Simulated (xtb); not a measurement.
**C2H9GeNSi (SMILES C=C[SiH2][GeH2][NH2]) at GFN1-xTB**

What is the vertical ionisation energy of C2H9GeNSi at GFN1-xTB? 

The results are computed with xtb 6.7.1.

20 further runs of the same task are left out: 20 set aside as unsound or not needed.

## 1. The structure to begin with

C2H9GeNSi: 14 atoms, total charge 0, spin state singlet. SMILES: `C=C[SiH2][GeH2][NH2]`. Geometry: a GFN2-xTB relaxation, a rough one for these elements and not checked as a minimum. This is one conformer, not always the lowest.

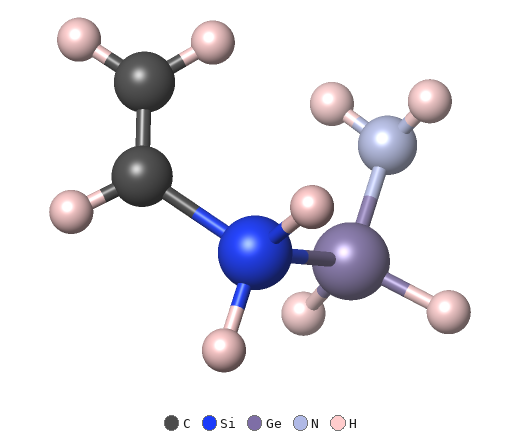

Viewed from a chosen angle; carbon dark grey, silicon blue, germanium purple, nitrogen light blue, hydrogen pink.

## 2. Energy and gradient at GFN1-xTB

Input file input.inp:

```
$chrg 0
$spin 0
$end
```

Input file in.coord:

```
$coord angs
    -1.0424100    -0.1281600     1.9483500  C
    -0.2015300    -1.0569300     1.5198600  C
     1.2406600    -0.7106400     0.3542600  Si
     0.4277200     0.0850900    -1.7161300  Ge
    -0.6706500     1.5457900    -1.6805600  N
    -0.9301900     0.9091300     1.6693600  H
    -1.8719500    -0.3448400     2.6049300  H
    -0.3617600    -2.0794000     1.8400700  H
     2.0096000    -1.9461000     0.1915500  H
     2.1121500     0.2996600     0.9727200  H
    -0.4015300    -0.9013100    -2.5069400  H
     1.5086400     0.5316100    -2.6777300  H
    -1.5584500     1.4069300    -1.2179300  H
    -0.2602900     2.3891600    -1.3018300  H
$end
```

Started as:

```
$ xtb in.coord -I input.inp --grad --gfn 1 > out.txt 2> xtb.err
```

What it wrote (excerpt; [...] marks lines left out):

```text
* xtb version 6.7.1
[...]
          :  # basis functions                  50          :
[...]
          :  # electrons                        30          :
[...]
          :  Hamiltonian                  GFN1-xTB          :
[...]
          :  net charge                          0          :
          :  unpaired electrons                  0          :
[...]
   *** convergence criteria satisfied after 13 iterations ***
[...]
         ::                     SUMMARY                     ::
         :::::::::::::::::::::::::::::::::::::::::::::::::::::
         :: total energy             -15.766056702699 Eh    ::
         :: gradient norm              0.036741582360 Eh/a0 ::
         :: HOMO-LUMO gap              2.957749767891 eV    ::
         ::.................................................::
         :: SCC energy               -15.957663433806 Eh    ::
         :: -> electrostatic           0.037587611289 Eh    ::
         :: repulsion energy           0.197108456338 Eh    ::
         :: dispersion energy         -0.005501725231 Eh    ::
         :: halogen bond corr.         0.000000000000 Eh    ::
         :: add. restraining           0.000000000000 Eh    ::
         :: total charge              -0.000000000000 e     ::
         :::::::::::::::::::::::::::::::::::::::::::::::::::::
[...]
        15        2.0000           -0.3987321             -10.8501 (HOMO)
        16                         -0.2900368              -7.8923 (LUMO)
[...]
     #   Z sym  total        # sym  WBO       # sym  WBO       # sym  WBO
 ---------------------------------------------------------------------------
     1   6 C    3.989 --     2 C    1.881     7 H    0.975     6 H    0.969
                             3 Si   0.127
     2   6 C    3.961 --     1 C    1.881     3 Si   1.046     8 H    0.943
     3  14 Si   4.137 --     2 C    1.046     4 Ge   0.933     9 H    0.896
                            10 H    0.880     1 C    0.127
     4  32 Ge   4.110 --     5 N    1.120     3 Si   0.933    11 H    0.901
                            12 H    0.900
     5   7 N    3.124 --     4 Ge   1.120    13 H    0.931    14 H    0.930
     6   1 H    1.007 --     1 C    0.969
     7   1 H    1.007 --     1 C    0.975
     8   1 H    1.003 --     2 C    0.943
     9   1 H    0.992 --     3 Si   0.896
    10   1 H    0.993 --     3 Si   0.880
[...]
          | TOTAL ENERGY              -15.766056702699 Eh   |
          | GRADIENT NORM               0.036741582360 Eh/α |
          | HOMO-LUMO GAP               2.957749767891 eV   |
           -------------------------------------------------
[...]
```

Standard error:

```text
normal termination of xtb
```

Wall time 0.054 s (1 thread of Intel Xeon Platinum 8259CL at 2.50GHz (Skylake/Cascade Lake), shared host).

## 3. The doublet cation, same level

Input file geom.xyz:

```xyz
14
C2H9GeNSi
C     -1.04241000    -0.12816000     1.94835000
C     -0.20153000    -1.05693000     1.51986000
Si     1.24066000    -0.71064000     0.35426000
Ge     0.42772000     0.08509000    -1.71613000
N     -0.67065000     1.54579000    -1.68056000
H     -0.93019000     0.90913000     1.66936000
H     -1.87195000    -0.34484000     2.60493000
H     -0.36176000    -2.07940000     1.84007000
H      2.00960000    -1.94610000     0.19155000
H      2.11215000     0.29966000     0.97272000
H     -0.40153000    -0.90131000    -2.50694000
H      1.50864000     0.53161000    -2.67773000
H     -1.55845000     1.40693000    -1.21793000
H     -0.26029000     2.38916000    -1.30183000
```

Started as:

```
$ xtb geom.xyz --chrg 1 -u 1 --grad --gfn 1 --parallel 1 > xtb.out
```

What it wrote (excerpt; [...] marks lines left out):

```text
* xtb version 6.7.1
[...]
          :  # basis functions                  50          :
[...]
          :  # electrons                        29          :
[...]
          :  Hamiltonian                  GFN1-xTB          :
[...]
          :  net charge                          1          :
          :  unpaired electrons                  1          :
[...]
   *** convergence criteria satisfied after 12 iterations ***
[...]
         ::                     SUMMARY                     ::
         :::::::::::::::::::::::::::::::::::::::::::::::::::::
         :: total energy             -15.277292602200 Eh    ::
         :: gradient norm              0.053405799352 Eh/a0 ::
         :: HOMO-LUMO gap              3.225775829041 eV    ::
         ::.................................................::
         :: SCC energy               -15.468899333307 Eh    ::
         :: -> electrostatic           0.110936733781 Eh    ::
         :: repulsion energy           0.197108456338 Eh    ::
         :: dispersion energy         -0.005501725231 Eh    ::
         :: halogen bond corr.         0.000000000000 Eh    ::
         :: add. restraining           0.000000000000 Eh    ::
         :: total charge               1.000000000001 e     ::
         :::::::::::::::::::::::::::::::::::::::::::::::::::::
[...]
        15        1.0000           -0.5761686             -15.6783 (HOMO)
        16                         -0.4576235             -12.4526 (LUMO)
[...]
          | TOTAL ENERGY              -15.277292602200 Eh   |
          | GRADIENT NORM               0.053405799352 Eh/α |
          | HOMO-LUMO GAP               3.225775829041 eV   |
           -------------------------------------------------
[...]
```

Standard error:

```text
normal termination of xtb
```

Run time: 0.054 s. Hardware: 1 thread of Intel Xeon Platinum 8259CL at 2.50GHz (Skylake/Cascade Lake), shared host.

## 4. Results

At GFN1-xTB:

```
                                          quantity          value
                   singlet C2H9GeNSi: total energy   -15.76606 Eh
                  singlet C2H9GeNSi: dipole moment         3.40 D
                    singlet C2H9GeNSi: HOMO energy      -10.85 eV
                    singlet C2H9GeNSi: LUMO energy       -7.89 eV
                  singlet C2H9GeNSi: HOMO–LUMO gap        2.96 eV
              singlet C2H9GeNSi: dispersion energy  -14.44 kJ/mol
       singlet C2H9GeNSi: largest force on an atom     1.147 eV/Å
                      doublet cation: total energy   -15.27729 Eh
       doublet cation: HOMO energy (partly filled)      -15.68 eV
                       doublet cation: LUMO energy      -12.45 eV
                 doublet cation: dispersion energy  -14.44 kJ/mol
          doublet cation: largest force on an atom     1.586 eV/Å
vertical ionisation energy (to the doublet cation)      13.300 eV
```

**Reading.** Removing an electron at fixed nuclei costs 13.30 eV (307 kcal/mol). The largest force (singlet C2H9GeNSi) is 1.15 eV/Å: the shape isn't a stationary point for this species at this level. xTB total energies overstate such differences by several eV unless an empirical shift is taken off; none is applied here. Mulliken charges (singlet C2H9GeNSi) run from -0.51 on N5 to +0.21 on Si3.
